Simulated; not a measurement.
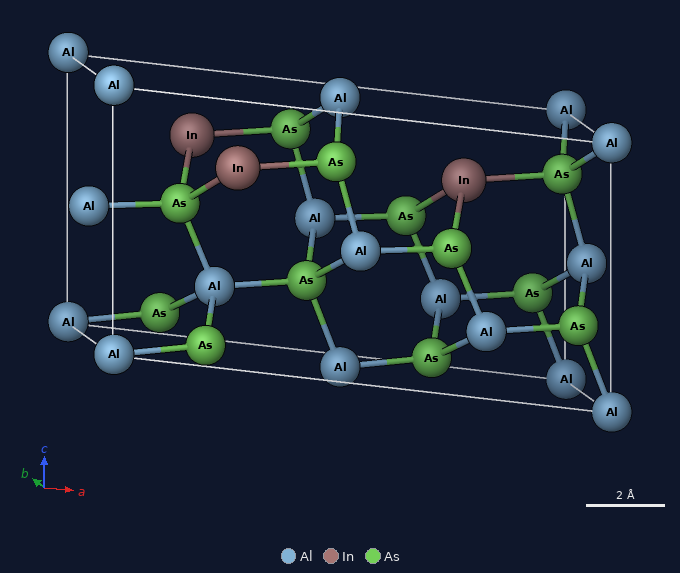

**Figure 1.** The structure as given in the input (ball-and-stick view of the cell 2 times as large as that of the calculation, set on its symmetry axes, seen slightly off an axis). Near neighbours in the crystal (not all of them lie inside the picture): Al has 4 As at 2.45 to 2.52 Å; In has 4 As at 2.62 to 2.66 Å; As has 3 Al at 2.48 to 2.50 Å and 1 In at 2.64 to 2.66 Å; As has 4 Al at 2.49 to 2.52 Å; As has 2 Al at 2.45 to 2.47 Å and 2 In at 2.62 Å.

Geometry relaxation, with input and output: Al$_{3}$InAs$_{4}$ (part 1 of 2)

System: Al$_{3}$InAs$_{4}$ (8 atoms in the cell).
Method: DFT, r2SCAN, plane waves, PAW, no spin polarisation.

The structure was built on a prototype by a generator; it need not be a known phase. The geometry comes from this level: PBE.

**Input**
```yaml
crystal:
  lattice:
    - [6.8426736045, -2.0640009919, 0.0005596896]
    - [6.8426736045, 2.0640009919, 0.0005596896]
    - [-1.2435468222, 0.0, 7.039212441]
  atoms:
    - { symbol: Al, position: [-0.0020505777, -0.0020505777, -0.0050009292] }
    - { symbol: Al, position: [0.5025729152, 0.5025729152, 0.505278302] }
    - { symbol: Al, position: [0.2500587851, 0.2500587851, 0.7503101217] }
    - { symbol: In, position: [0.7492497237, 0.7492497237, 0.2489993496] }
    - { symbol: As, position: [0.5515899584, 0.5515899584, 0.1837100489] }
    - { symbol: As, position: [0.0651580109, 0.0651580109, 0.6886866571] }
    - { symbol: As, position: [0.8139628569, 0.8139628569, 0.9216961663] }
    - { symbol: As, position: [0.3194583276, 0.3194583276, 0.4563202837] }
kpoints:
  mp_grid: { grid: [6, 6, 4] }
hamiltonian:
  xc: r2scan
scf:
  occupations: { method: fermi_dirac, width: 0.02 }
relax:
  f_tol: 0.005
  cell: {}
```

Launch command:
```bash
dft run input.yaml --threads 2 --pin off --max-ram 29491MiB --backend cpu --events-out ev --progress --plain --runs-dir out
```

**Log**
```
Engine: dft, x86_64-unknown-linux-gnu
Pseudopotentials: kind: paw
Pseudopotential: Al, paw, valence charge 3, recommended cutoff 500 eV (meta_gga), Al.paw
Pseudopotential: In, paw, valence charge 13, recommended cutoff 500 eV (meta_gga), In.paw
Pseudopotential: As, paw, valence charge 15, recommended cutoff 500 eV (meta_gga), As.paw
Functional definition: r2SCAN
  parameter k0 = 0.174
  parameter k1 = 0.065
  parameter a1 = 4.9479
  exchange = r2scan_x(k0 = k0, k1 = k1, a1 = a1)
  correlation = r2scan_c
Crystal: 8 atoms, lattice volume = 198.836 Å³
Basis set: ecut = 500 eV, 5031 PW (Γ), exchange–correlation on 216×216×216 points (64 copies of the dense FFT grid, shifted against one another)
Bands: 50, of which v1, the nominal top of the filled ones, is band 41 counted from 1 (40 counted from 0)
Symmetry: 2 space group operations
Space group: Cm (ITA 8), of the structure as read, at distance tolerance 5.8e-5 Å
k-points: 47 of 144 (time reversal used)
Non-local potential: Al, projectors of the file, l = 0: 2, l = 1: 2, l = 2: 1
Non-local potential: In, projectors of the file, l = 0: 2, l = 1: 2, l = 2: 2, l = 3: 2
Non-local potential: As, projectors of the file, l = 0: 2, l = 1: 2, l = 2: 3, l = 3: 1
PAW form: soft (Blöchl's): semilocal exchange-correlation on the pseudo side does not see the compensation charge
PAW frozen core: Al, regenerated for the run's functional (the file was generated under x = pbe(κ = 0.804, μ = 0.2195149727645171), c = pbe(β = 0.06672455060314922))
PAW frozen core: In, regenerated for the run's functional (the file was generated under x = pbe(κ = 0.804, μ = 0.2195149727645171), c = pbe(β = 0.06672455060314922))
PAW frozen core: As, regenerated for the run's functional (the file was generated under x = pbe(κ = 0.804, μ = 0.2195149727645171), c = pbe(β = 0.06672455060314922))
PAW one-centre angular grid: Al, 302 points (default); XC on 160 Gauss nodes
PAW one-centre angular grid: In, 590 points (default); XC on 289 of its mesh's 2783 points in the sphere
PAW one-centre angular grid: As, 590 points (default); XC on 160 Gauss nodes
Initial density: superposition of atomic densities (neutral atoms: chi_scale 0, normalization atom), corrected by the library's trained network
Initial wavefunctions: pseudopotential atomic-orbital guess
Functional: x = r2scan, c = r2scan; τ floored in thin density (d = 2e-4 eV/Å³)
SCF iter   1: F=—  HF=-26695.725212 eV  |F-HF|=—  |Δ(HF+E_count)|=         —  Δρ=4.24e-3  dr2=5.19e-2  dr2_τ=3.07e-2  ethr=1.77e-3  ⟨swp⟩=7.5  Hψ=9903  notcnv=0  defer=1
preconditioner: auto → Resta (q_TF=auto, 2.354 Å⁻¹)  ε∞=3.3  [insulator: Δε(μ)=1.550 eV  Ē_g=11.218 eV  σ=0.020 eV  W_gap=1.00  n_scr=50 (ndim 8)  ℏωp=17.1 eV  f_vac=0.026  D(μ)=0.00/eV (n_scr^D=0)  ε∞_Penn≈3.3]
SCF iter   2: F=—  HF=-26695.782816 eV  |F-HF|=—  |Δ(HF+E_count)|=   5.76e-2  Δρ=2.17e-3  dr2=1.42e-2  dr2_τ=1.32e-4  ethr=6.33e-5  ⟨swp⟩=3.0  Hψ=5180  notcnv=0  defer=159
SCF iter   3: F=—  HF=-26695.780197 eV  |F-HF|=—  |Δ(HF+E_count)|=   2.62e-3  Δρ=9.06e-4  dr2=2.49e-3  dr2_τ=2.64e-5  ethr=1.73e-5  ⟨swp⟩=2.6  Hψ=3467  notcnv=0  defer=112
automatic band count: iteration 3 solves 49 bands in place of 50: the levels show a gap, and the empty bands left out lie too high to hold charge; the band table lists the bands solved (type scf.n_extra_bands for more)
SCF iter   4: F=—  HF=-26695.779885 eV  |F-HF|=—  |Δ(HF+E_count)|=   3.12e-4  Δρ=2.46e-4  dr2=1.25e-4  dr2_τ=2.60e-6  ethr=3.03e-6  ⟨swp⟩=2.0  Hψ=3195  notcnv=0  defer=112
SCF iter   5: F=—  HF=-26695.779909 eV  |F-HF|=—  |Δ(HF+E_count)|=   2.45e-5  Δρ=7.02e-5  dr2=1.45e-5  dr2_τ=2.19e-7  ethr=1.53e-7  ⟨swp⟩=2.3  Hψ=3191  notcnv=0  defer=112
SCF iter   6: F=—  HF=-26695.779907 eV  |F-HF|=—  |Δ(HF+E_count)|=   2.34e-6  Δρ=1.48e-5  dr2=5.42e-7  dr2_τ=8.39e-9  ethr=1.76e-8  ⟨swp⟩=2.0  Hψ=3359  notcnv=0  defer=112
SCF iter   7: F=—  HF=-26695.779907 eV  |F-HF|=—  |Δ(HF+E_count)|=   3.64e-7  Δρ=4.75e-6  dr2=7.55e-8  dr2_τ=1.62e-9  ethr=1.22e-10  ⟨swp⟩=4.8  Hψ=8443  notcnv=0
SCF iter   8: F=-26695.779907 eV  HF=-26695.779907 eV  |F-HF|=3.88e-9  |Δ(HF+E_count)|=   5.29e-8  Δρ=1.81e-6  dr2=8.74e-9  dr2_τ=1.93e-10  ethr=9.20e-11  ⟨swp⟩=4.1  Hψ=7738  notcnv=0
SCF 1 converged in 8 iterations: F = -26695.779907 eV  dr2 = 8.74e-9
  greatest PAW one-centre occupation: 0.999 electrons in one spin orbital (limit 2), on the As atom at site 7 (counted from 0), in its partial waves of l = 2
relax step   1: F+E_penalty+E_count = -26695.77990715 eV  Δ(F+E_penalty+E_count) = +0.000e0 eV  max|allowed force component| = 4.694e-2 eV/Å  Δτ_max = 0.0000 Å  P = -1.945 GPa  Ω = 198.836 Å³  (8 SCF iters, dr2 threshold 1.00e-7 eV, accepted)
Crystal: 8 atoms, lattice volume = 191.824 Å³
Basis set: ecut = 500 eV, 4871 PW (Γ), exchange–correlation on 216×216×216 points (64 copies of the dense FFT grid, shifted against one another)
Initial density: handed on by an earlier stage of this run
Initial wavefunctions: those handed on with the density
iter 1 solved again at ethr=7.39e-6 eV; its pass at ethr=3.10e-3 eV (dr2=6.06e-3 eV) is discarded
SCF iter   1: F=—  HF=-26695.775380 eV  |F-HF|=—  |Δ(HF+E_count)|=         —  Δρ=1.58e-3  dr2=5.85e-3  dr2_τ=1.28e-2  ethr=7.39e-6  ⟨swp⟩=2.1  Hψ=11033  notcnv=0
automatic band count: iteration 1 solves 47 bands in place of 50: the levels show a gap, and the empty bands left out lie too high to hold charge; the band table lists the bands solved (type scf.n_extra_bands for more)
preconditioner: auto → Resta (q_TF=auto, 2.368 Å⁻¹)  ε∞=3.6  [insulator: Δε(μ)=1.685 eV  Ē_g=10.756 eV  σ=0.020 eV  W_gap=1.00  n_scr=44 (ndim 8)  ℏωp=17.4 eV  f_vac=0.013  D(μ)=0.00/eV (n_scr^D=0)  ε∞_Penn≈3.6]
SCF iter   2: F=—  HF=-26695.808960 eV  |F-HF|=—  |Δ(HF+E_count)|=   3.36e-2  Δρ=1.12e-3  dr2=3.34e-3  dr2_τ=1.74e-5  ethr=7.13e-6  ⟨swp⟩=3.0  Hψ=3749  notcnv=0
SCF iter   3: F=—  HF=-26695.808873 eV  |F-HF|=—  |Δ(HF+E_count)|=   8.62e-5  Δρ=3.12e-4  dr2=3.14e-4  dr2_τ=9.92e-6  ethr=4.07e-6  ⟨swp⟩=2.0  Hψ=3187  notcnv=0
SCF iter   4: F=—  HF=-26695.808888 eV  |F-HF|=—  |Δ(HF+E_count)|=   1.50e-5  Δρ=1.67e-4  dr2=6.38e-5  dr2_τ=5.28e-7  ethr=3.83e-7  ⟨swp⟩=2.0  Hψ=3149  notcnv=0
SCF iter   5: F=—  HF=-26695.808890 eV  |F-HF|=—  |Δ(HF+E_count)|=   1.52e-6  Δρ=6.36e-5  dr2=1.32e-5  dr2_τ=1.04e-7  ethr=7.78e-8  ⟨swp⟩=2.0  Hψ=3901  notcnv=0
SCF iter   6: F=—  HF=-26695.808887 eV  |F-HF|=—  |Δ(HF+E_count)|=   2.63e-6  Δρ=2.21e-5  dr2=1.42e-6  dr2_τ=1.17e-8  ethr=1.61e-8  ⟨swp⟩=2.0  Hψ=4056  notcnv=0
SCF iter   7: F=-26695.808887 eV  HF=-26695.808887 eV  |F-HF|=1.81e-8  |Δ(HF+E_count)|=   5.20e-8  Δρ=8.66e-6  dr2=1.54e-7  dr2_τ=1.36e-9  ethr=9.76e-10  ⟨swp⟩=4.5  Hψ=7034  notcnv=0
SCF 2 converged in 7 iterations: F = -26695.808887 eV  dr2 = 1.54e-7
relax step   2: F+E_penalty+E_count = -26695.80888733 eV  Δ(F+E_penalty+E_count) = -2.898e-2 eV  max|allowed force component| = 1.860e-1 eV/Å  Δτ_max = 0.0228 Å  P = +0.540 GPa  Ω = 191.824 Å³  energy of the carried Pulay correction = +4.815e-4 eV  (7 SCF iters, dr2 threshold 8.00e-7 eV, accepted)
Crystal: 8 atoms, lattice volume = 193.177 Å³
Basis set: ecut = 500 eV, 4917 PW (Γ), exchange–correlation on 216×216×216 points (64 copies of the dense FFT grid, shifted against one another)
iter 1 solved again at ethr=1.56e-6 eV; its pass at ethr=3.10e-3 eV (dr2=1.28e-3 eV) is discarded
SCF iter   1: F=—  HF=-26695.812525 eV  |F-HF|=—  |Δ(HF+E_count)|=         —  Δρ=9.00e-4  dr2=1.29e-3  dr2_τ=2.75e-3  ethr=1.56e-6  ⟨swp⟩=2.2  Hψ=10761  notcnv=0
automatic band count: iteration 1 solves 47 bands in place of 50: the levels show a gap, and the empty bands left out lie too high to hold charge; the band table lists the bands solved (type scf.n_extra_bands for more)
preconditioner: auto → Resta (q_TF=auto, 2.365 Å⁻¹)  ε∞=3.6  [insulator: Δε(μ)=1.680 eV  Ē_g=10.702 eV  σ=0.020 eV  W_gap=1.00  n_scr=44 (ndim 8)  ℏωp=17.3 eV  f_vac=0.021  D(μ)=0.00/eV (n_scr^D=0)  ε∞_Penn≈3.6]
SCF iter   2: F=—  HF=-26695.815854 eV  |F-HF|=—  |Δ(HF+E_count)|=   3.33e-3  Δρ=5.35e-4  dr2=4.28e-4  dr2_τ=4.81e-6  ethr=1.56e-6  ⟨swp⟩=2.0  Hψ=3455  notcnv=0
SCF iter   3: F=—  HF=-26695.815893 eV  |F-HF|=—  |Δ(HF+E_count)|=   3.96e-5  Δρ=1.11e-4  dr2=3.29e-5  dr2_τ=1.47e-6  ethr=5.21e-7  ⟨swp⟩=2.0  Hψ=2889  notcnv=0
SCF iter   4: F=—  HF=-26695.815896 eV  |F-HF|=—  |Δ(HF+E_count)|=   3.14e-6  Δρ=4.44e-5  dr2=3.76e-6  dr2_τ=4.64e-8  ethr=4.01e-8  ⟨swp⟩=2.0  Hψ=4136  notcnv=0
SCF iter   5: F=-26695.815897 eV  HF=-26695.815897 eV  |F-HF|=2.80e-7  |Δ(HF+E_count)|=   8.69e-7  Δρ=1.71e-5  dr2=6.77e-7  dr2_τ=9.85e-9  ethr=9.76e-10  ⟨swp⟩=4.5  Hψ=7584  notcnv=0
SCF 3 converged in 5 iterations: F = -26695.815897 eV  dr2 = 6.77e-7
relax step   3: F+E_penalty+E_count = -26695.81589699 eV  Δ(F+E_penalty+E_count) = -7.010e-3 eV  max|allowed force component| = 1.864e-2 eV/Å  Δτ_max = 0.0215 Å  P = -0.014 GPa  Ω = 193.177 Å³  energy of the carried Pulay correction = +3.873e-4 eV  (5 SCF iters, dr2 threshold 8.00e-7 eV, accepted)
Crystal: 8 atoms, lattice volume = 193.172 Å³
iter 1 solved again at ethr=3.31e-8 eV; its pass at ethr=3.10e-3 eV (dr2=2.72e-5 eV) is discarded
SCF iter   1: F=—  HF=-26695.815910 eV  |F-HF|=—  |Δ(HF+E_count)|=         —  Δρ=1.31e-4  dr2=2.72e-5  dr2_τ=8.54e-5  ethr=3.31e-8  ⟨swp⟩=3.0  Hψ=9446  notcnv=0
automatic band count: iteration 1 solves 47 bands in place of 50: the levels show a gap, and the empty bands left out lie too high to hold charge; the band table lists the bands solved (type scf.n_extra_bands for more)
preconditioner: auto → Resta (q_TF=auto, 2.365 Å⁻¹)  ε∞=3.6  [insulator: Δε(μ)=1.679 eV  Ē_g=10.706 eV  σ=0.020 eV  W_gap=1.00  n_scr=44 (ndim 8)  ℏωp=17.3 eV  f_vac=0.019  D(μ)=0.00/eV (n_scr^D=0)  ε∞_Penn≈3.6]
SCF iter   2: F=—  HF=-26695.815976 eV  |F-HF|=—  |Δ(HF+E_count)|=   6.64e-5  Δρ=7.53e-5  dr2=9.81e-6  dr2_τ=1.60e-7  ethr=3.31e-8  ⟨swp⟩=2.0  Hψ=3196  notcnv=0
SCF iter   3: F=—  HF=-26695.815970 eV  |F-HF|=—  |Δ(HF+E_count)|=   6.00e-6  Δρ=2.64e-5  dr2=1.32e-6  dr2_τ=5.81e-8  ethr=1.20e-8  ⟨swp⟩=2.0  Hψ=2628  notcnv=0
SCF iter   4: F=—  HF=-26695.815970 eV  |F-HF|=—  |Δ(HF+E_count)|=   1.46e-7  Δρ=4.32e-6  dr2=3.82e-8  dr2_τ=9.59e-10  ethr=1.61e-9  ⟨swp⟩=2.1  Hψ=3102  notcnv=0
SCF iter   5: F=-26695.815970 eV  HF=-26695.815970 eV  |F-HF|=6.54e-9  |Δ(HF+E_count)|=   8.81e-9  Δρ=2.18e-6  dr2=1.18e-8  dr2_τ=1.56e-10  ethr=2.65e-11  ⟨swp⟩=4.3  Hψ=7311  notcnv=0
SCF 4 converged in 5 iterations: F = -26695.815970 eV  dr2 = 1.18e-8
relax step   4: F+E_penalty+E_count = -26695.81597021 eV  Δ(F+E_penalty+E_count) = -7.321e-5 eV  max|allowed force component| = 4.365e-3 eV/Å  Δτ_max = 0.0032 Å  P = -0.007 GPa  Ω = 193.172 Å³  energy of the carried Pulay correction = +3.876e-4 eV  (5 SCF iters, dr2 threshold 2.17e-8 eV, accepted)
Initial wavefunctions: pseudopotential atomic-orbital guess (no wavefunctions were taken with the density)
iter 1 solved again at ethr=8.62e-8 eV; its pass at ethr=3.10e-3 eV (dr2=7.07e-5 eV) is discarded
SCF iter   1: F=—  HF=-26695.815605 eV  |F-HF|=—  |Δ(HF+E_count)|=         —  Δρ=1.31e-5  dr2=5.02e-8  dr2_τ=1.84e-7  ethr=8.62e-8  ⟨swp⟩=3.1  Hψ=15593  notcnv=0
preconditioner: auto → Resta (q_TF=auto, 2.365 Å⁻¹)  ε∞=3.4  [insulator: Δε(μ)=1.680 eV  Ē_g=11.279 eV  σ=0.020 eV  W_gap=1.00  n_scr=44 (ndim 8)  ℏωp=17.3 eV  f_vac=0.019  D(μ)=0.00/eV (n_scr^D=0)  ε∞_Penn≈3.4]
SCF iter   2: F=—  HF=-26695.815600 eV  |F-HF|=—  |Δ(HF+E_count)|=   4.92e-6  Δρ=6.99e-6  dr2=1.67e-8  dr2_τ=5.14e-9  ethr=6.13e-11  ⟨swp⟩=2.6  Hψ=4418  notcnv=0
SCF iter   3: F=—  HF=-26695.815600 eV  |F-HF|=—  |Δ(HF+E_count)|=   7.81e-8  Δρ=1.87e-6  dr2=1.92e-9  dr2_τ=3.53e-10  ethr=2.03e-11  ⟨swp⟩=2.0  Hψ=3337  notcnv=0
SCF iter   4: F=—  HF=-26695.815600 eV  |F-HF|=—  |Δ(HF+E_count)|=   5.54e-9  Δρ=2.34e-7  dr2=1.37e-10  dr2_τ=3.20e-12  ethr=2.34e-12  ⟨swp⟩=2.0  Hψ=4277  notcnv=0
SCF iter   5: F=-26695.815600 eV  HF=-26695.815600 eV  |F-HF|=3.64e-12  |Δ(HF+E_count)|=  6.18e-11  Δρ=9.51e-8  dr2=2.09e-11  dr2_τ=4.83e-13  ethr=1.00e-12  ⟨swp⟩=4.1  Hψ=7151  notcnv=0
SCF 5 converged in 5 iterations: F = -26695.815600 eV  dr2 = 2.09e-11
relax step   5: F+E_penalty+E_count = -26695.81560042 eV  Δ(F+E_penalty+E_count) = +3.698e-4 eV  max|allowed force component| = 4.362e-3 eV/Å  Δτ_max = 0.0000 Å  P = -0.008 GPa  Ω = 193.172 Å³  stress off target by 1.18e-2 GPa  SCF on the basis re-selected at this cell (its energy is not comparable with the rows above)  (5 SCF iters)
```

The r2SCAN relaxation behind this (8 atoms in its input) needed 2.2 min on 2 threads of AMD EPYC 7R13 (Zen 3), with a peak memory of 1.4 GiB. The host was shared, and the program was a development build.
